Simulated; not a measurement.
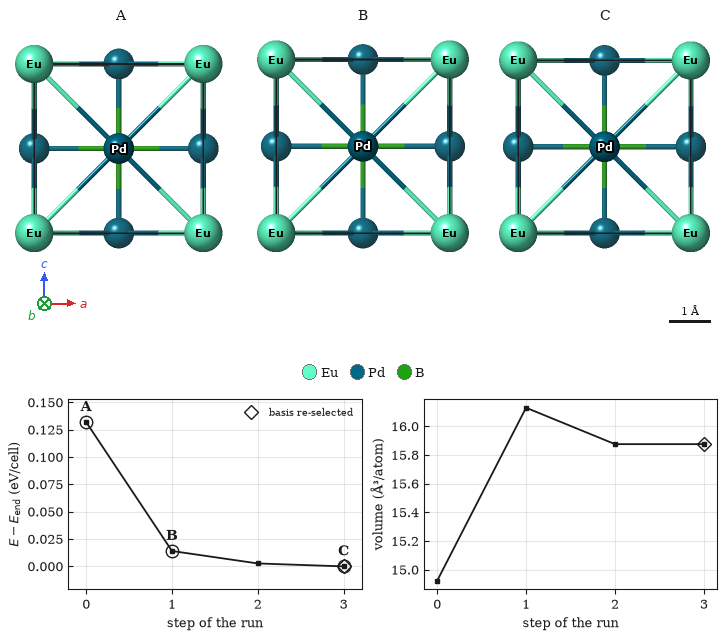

Frames of a relaxation of solid EuBPd₃ (a generated structure, set up in Pm-3m) (coarse preliminary run), marked on the history of the run. The picture is a ball-and-stick view of the cell of the calculation, seen along the b axis.

The calculation used DFT PBEsol, scalar-relativistic, plane waves, PAW. Set-up: plane-wave cutoff 420 eV; k-point mesh 6 × 6 × 6; occupations gaussian; smearing width 0.1 eV; collinear spin; cell and atoms relaxed; force threshold 0.05 eV/Å; at most 80 steps.

Question: Describe the path.

Answer: The atoms keep their places relative to the cell (all moves are under 0.005 Å). Cell: a = b = c 4.210 → 4.298 Å (+2.1 %). Volume +6.4 %. Near-neighbour distances that change, for instance: B–Eu 3.646 → 3.722 Å, Eu–Pd 2.977 → 3.039 Å, B–Pd 2.105 → 2.149 Å. The space group stays Pm-3m (No. 221). Over 2 accepted moves (3 points after the start) the energy falls by 0.132 eV per cell of the calculation. All forces vanish by symmetry, so only the cell relaxes. The pressure goes from 9.72 to −0.27 GPa. The SCF was repeated once at an unchanged geometry on a basis and grid sized afresh for the cell, which shifted the energy by 2.7 meV per cell of the calculation at most. The run took 6.2 s on 8 threads of Intel(R) Xeon(R) 6975P-C (Granite Rapids) (shared host), peak memory 0.64 GiB. From step 0 to 1: volume +8.1 %, energy −0.118 eV per cell of the calculation. From step 1 to 3: volume −1.6 %, energy −14.1 meV per cell of the calculation.

Limits of the set-up: 4f states are treated without a Hubbard U.
